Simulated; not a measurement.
# LaMnO$_{3}$: single-point calculation (part 1 of 2)

- system: LaMnO$_{3}$ (Pm-3m, 5 atoms in the cell)
- method: DFT LDA+U, spin-orbit coupling, plane waves, PAW, Ueff = 6 eV on Mn atom 2 d

The structure was built on a prototype by a generator; it need not be a known phase. It belongs to a series of runs on one base structure; here: spin-orbit coupling, direction held. Figures and captions count atoms from 1; the log counts them from 0 in places.

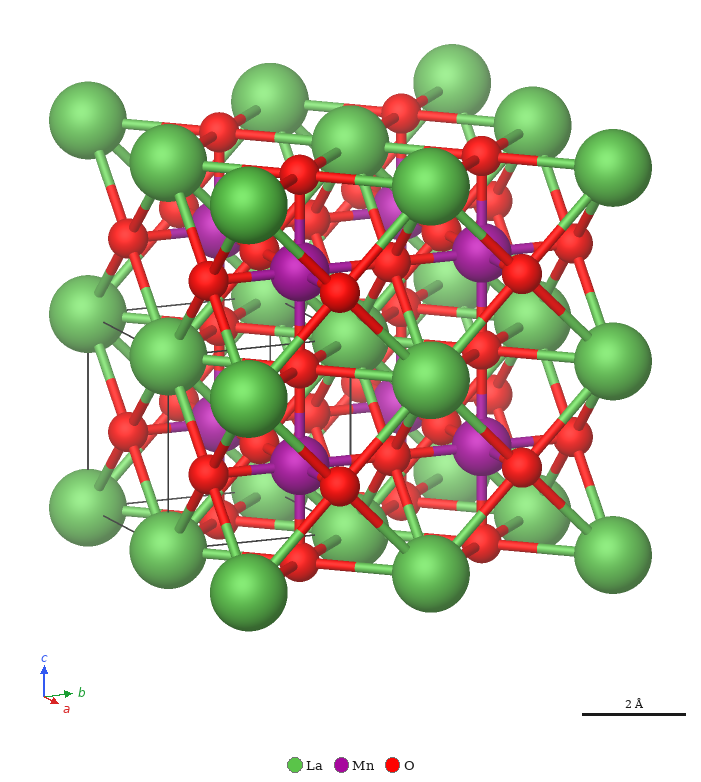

The input geometry (ball-and-stick view of the cell of the calculation, repeated 2 × 2 × 2, seen slightly off an axis).

Input
```yaml
crystal:
  lattice:
    - [3.87999841, 0.0, 0.0]
    - [0.0, 3.87999841, 0.0]
    - [0.0, 0.0, 3.87999841]
  atoms:
    - { symbol: La, position: [0.0, 0.0, 0.0] }
    - { symbol: Mn, position: [0.5, 0.5, 0.5], spin: 4.0, spin_axis: [0.0, 0.0, 1.0] }
    - { symbol: O, position: [0.0, 0.5, 0.5] }
    - { symbol: O, position: [0.5, 0.5, 0.0] }
    - { symbol: O, position: [0.5, 0.0, 0.5] }
basis:
  ecutwfc: 420
  ecutrho_ratio: 4
kpoints:
  mp_grid: { grid: [5, 5, 5] }
hamiltonian:
  xc: lda
  hubbard:
    sites:
      - { site: 1, l: d, u_eff: 6.0, starting_ns: [{ occupation_matrix: s1 }] }
    occupation_matrices:
      s1:
        spinor_matrix:
          - [[0.02, 0.0], [0.0, 0.0], [0.0, 0.0], [0.0, 0.0], [0.0, 0.0], [0.0, 0.0], [0.0, 0.0], [0.0, 0.0], [0.0, 0.0], [0.0, 0.0]]
          - [[0.0, 0.0], [0.97, 0.0], [0.0, 0.0], [0.0, 0.0], [0.0, 0.0], [0.0, 0.0], [0.0, 0.0], [0.0, 0.0], [0.0, 0.0], [0.0, 0.0]]
          - [[0.0, 0.0], [0.0, 0.0], [0.97, 0.0], [0.0, 0.0], [0.0, 0.0], [0.0, 0.0], [0.0, 0.0], [0.0, 0.0], [0.0, 0.0], [0.0, 0.0]]
          - [[0.0, 0.0], [0.0, 0.0], [0.0, 0.0], [0.97, 0.0], [0.0, 0.0], [0.0, 0.0], [0.0, 0.0], [0.0, 0.0], [0.0, 0.0], [0.0, 0.0]]
          - [[0.0, 0.0], [0.0, 0.0], [0.0, 0.0], [0.0, 0.0], [0.97, 0.0], [0.0, 0.0], [0.0, 0.0], [0.0, 0.0], [0.0, 0.0], [0.0, 0.0]]
          - [[0.0, 0.0], [0.0, 0.0], [0.0, 0.0], [0.0, 0.0], [0.0, 0.0], [0.02, 0.0], [0.0, 0.0], [0.0, 0.0], [0.0, 0.0], [0.0, 0.0]]
          - [[0.0, 0.0], [0.0, 0.0], [0.0, 0.0], [0.0, 0.0], [0.0, 0.0], [0.0, 0.0], [0.02, 0.0], [0.0, 0.0], [0.0, 0.0], [0.0, 0.0]]
          - [[0.0, 0.0], [0.0, 0.0], [0.0, 0.0], [0.0, 0.0], [0.0, 0.0], [0.0, 0.0], [0.0, 0.0], [0.02, 0.0], [0.0, 0.0], [0.0, 0.0]]
          - [[0.0, 0.0], [0.0, 0.0], [0.0, 0.0], [0.0, 0.0], [0.0, 0.0], [0.0, 0.0], [0.0, 0.0], [0.0, 0.0], [0.02, 0.0], [0.0, 0.0]]
          - [[0.0, 0.0], [0.0, 0.0], [0.0, 0.0], [0.0, 0.0], [0.0, 0.0], [0.0, 0.0], [0.0, 0.0], [0.0, 0.0], [0.0, 0.0], [0.02, 0.0]]
    ns_hold: { iters: 8 }
scf:
  occupations: { method: gaussian, width: 0.05 }
  lower_state_search: "off"
  max_iter: 150
output:
  forces: true
  stress: true
  eigenvalues: true
  populations: true
  hubbard: { sites: [{ site: 1, l: d }] }
magnetization:
  noncollinear: true
  spin_orbit: true
  spin_locking: { lock_directions: true }
```

Machine: 4 threads of Arm Neoverse V2, 24 GiB of memory available, shared host.

Launched with:
```bash
dft run input.yaml --threads 4 --pin off --max-ram 6144MiB --backend cpu --events-out ev --progress --plain --runs-dir out
```

Output
```
Warning: output.stress: scf.convergence.dr2_threshold = 1e-7 eV (the SCF's general default) is looser than the 5e-10 eV advised for a printed stress (1e-10 eV for each atom of the cell: 5). What an SCF threshold leaves in a stress goes as its square root, and in the free energy as the threshold itself, and one threshold admits the most on a small cell: of the crystals measured, under no hybrid functional and no lock of the moments, on runs that ended without the residual-converged pass, on stresses that held no estimate of that error, the worst erred by over 100 MPa in a component at 1e-7 eV an atom and by under 5 at 1e-10. Set scf.convergence.dr2_threshold to 5e-10 eV or tighter. The threshold is an SCF's pass mark: one that does not reach it within its budget of iterations ends unconverged, or closes short of it on a stop that the run arms, and scf.convergence.dr2_threshold's page says what that costs each kind of run
Warning: output.stress: the lock of the moments that magnetization.spin_locking holds to the close lets an SCF meet its threshold on dr2 anywhere within the lock's freeze window, and the stress can move with the moments there: no threshold on dr2 bounds that. The window is the square root of the freeze energy over magnetization.spin_locking.lambda. Set magnetization.spin_locking.freeze_energy_tol to 1e-7 of magnetization.spin_locking.lambda or tighter (1e-7 eV at magnetization.spin_locking.lambda's default), and hold the SCF's own gates tight with it: the threshold on dr2 and, on a non-collinear run, whose gate on the magnetisation can be let go, scf.convergence.magnetization_residual_energy_tol, under 2e-7 eV over the cell's volume in cubic angstroms (a run under these bars is not thereby shown to hold its stress)
La: projections on atomic orbitals take those of the free atom [Kr 4d10] 4f0 5s2 5p6 5d1 6s2, of charge +0.00 (hamiltonian.pseudopotentials.projection_atoms); the dataset's partial waves leave at most 8.5e-6 of an orbital's norm unspanned inside its sphere
Mn: projections on atomic orbitals take those of the free atom [Ne] 3s2 3p6 3d5 4s2, of charge +0.00 (hamiltonian.pseudopotentials.projection_atoms); the dataset's partial waves leave at most 9.1e-10 of an orbital's norm unspanned inside its sphere
O: projections on atomic orbitals take those of the free atom [He] 2s2 2p4, of charge +0.00 (hamiltonian.pseudopotentials.projection_atoms); the dataset's partial waves leave at most 1.5e-11 of an orbital's norm unspanned inside its sphere
Engine: dft, aarch64-unknown-linux-gnu
Pseudopotentials: kind: paw_fr
Pseudopotential: La, paw_fr, valence charge 11, recommended cutoff 420 eV (normal), La.paw#standard-fr
Pseudopotential: Mn, paw_fr, valence charge 15, recommended cutoff 420 eV (normal), Mn.paw#standard-fr
Pseudopotential: O, paw_fr, valence charge 6, recommended cutoff 420 eV (normal), O.paw#standard-fr
Functional definition: SPW92
  exchange = slater_x
  correlation = pw_c
Crystal: 5 atoms, lattice volume = 58.411 Å³
Basis set: ecut = 420 eV, 1189 PW (Γ)
Bands: 54, of which v1, the nominal top of the filled ones, is band 44 counted from 1 (43 counted from 0)
Symmetry: 8 space group operations + 8 with time reversal
Magnetic group: BNS 123.345 (UNI 1005), of the structure as read, at distance tolerance 3.9e-5 Å
k-points: 18 of 125 (time reversal used)
Projection manifold: j_resolved (fully-relativistic pseudo-atomic orbitals)
Non-local potential: La, projectors of the file, l = 0: 3, l = 1: 4, l = 2: 4, l = 3: 6
Non-local potential: Mn, projectors of the file, l = 0: 3, l = 1: 4, l = 2: 6, l = 3: 2
Non-local potential: O, projectors of the file, l = 0: 2, l = 1: 4, l = 2: 2
PAW form: soft (Blöchl's): semilocal exchange-correlation on the pseudo side does not see the compensation charge
PAW frozen core: La, regenerated for the run's functional, and the local potential with it (the file was generated under x = pbe(κ = 0.804, μ = 0.2195149727645171), c = pbe(β = 0.06672455060314922))
PAW frozen core: Mn, regenerated for the run's functional, and the local potential with it (the file was generated under x = pbe(κ = 0.804, μ = 0.2195149727645171), c = pbe(β = 0.06672455060314922))
PAW frozen core: O, regenerated for the run's functional, and the local potential with it (the file was generated under x = pbe(κ = 0.804, μ = 0.2195149727645171), c = pbe(β = 0.06672455060314922))
PAW one-centre angular grid: La, 590 points (default); XC on 64 Gauss nodes
PAW one-centre angular grid: Mn, 590 points (default); XC on 64 Gauss nodes
PAW one-centre angular grid: O, 110 points (default); XC on 64 Gauss nodes
Initial density: superposition of atomic densities (chi_scale 0.1, normalization cell, long waves kept (reshape's long-wave potential 0.00 eV rms))
Starting moments: Σ|m| = 4 μB on 1 of 5 sites
Initial wavefunctions: pseudopotential atomic-orbital guess
Functional: x = slater, c = lda
```

Time and hardware: the run behind this (5 atoms in its input) took 23 s on 4 threads of Arm Neoverse V2. The machine was shared, so the time is rough. The program was a development build.
